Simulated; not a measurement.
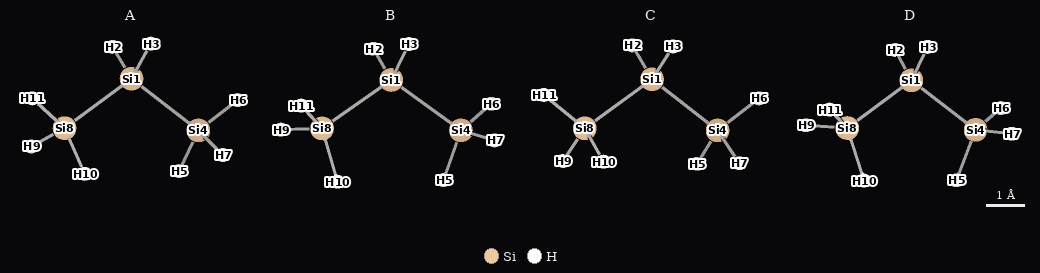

4 geometries from one relaxation of Si3H8, in shuffled order. The picture is a ball-and-stick view, seen at a tilt.

The run prepares the start of a later molecular dynamics calculation, from a guessed geometry.

The calculation used RKS B3LYP/def2-SVP. (no spin polarisation; force threshold 0.02 eV/Å; at most 40 steps)

**Order the frames from highest to lowest energy.**

D, B, A, C. They are steps 0, 4, 9, 16, at +10.6 kcal/mol, +1.19 kcal/mol, +0.45 kcal/mol relative to the last. The energy falls by 10.6 kcal/mol in 16 geometry steps. Largest force component: 1 eV/Å at the start, 0.017 eV/Å at the end. The forces were under the threshold at step 7 (counted from 0), but the run went on from there. H10 moves most after the best rigid fit: 1.28 Å. By element the largest moves are H 1.28 Å, Si 0.24 Å. Some distances before and after: Si1–Si4 2.218 → 2.359 Å, Si1–H2 1.460 → 1.496 Å, Si4–H5 1.460 → 1.493 Å. Bond angles that change, for instance: Si4–Si1–Si8 109.5° → 112.0°. Among other motions, groups turn about Si1–Si8 by about 50°, Si1–Si4 by about 35°.

The B3LYP/def2-SVP relaxation behind this (11 atoms in its input) needed 47 s of wall time on 2 threads of Intel Xeon Platinum 8175M (Skylake/Cascade Lake), with a peak memory of 0.21 GiB. Command: `dft run input.yaml --threads 2 --pin off --max-ram 3072MiB --backend cpu --events-out ev --progress --plain --runs-dir out`. The host was shared, and the program was a development build.
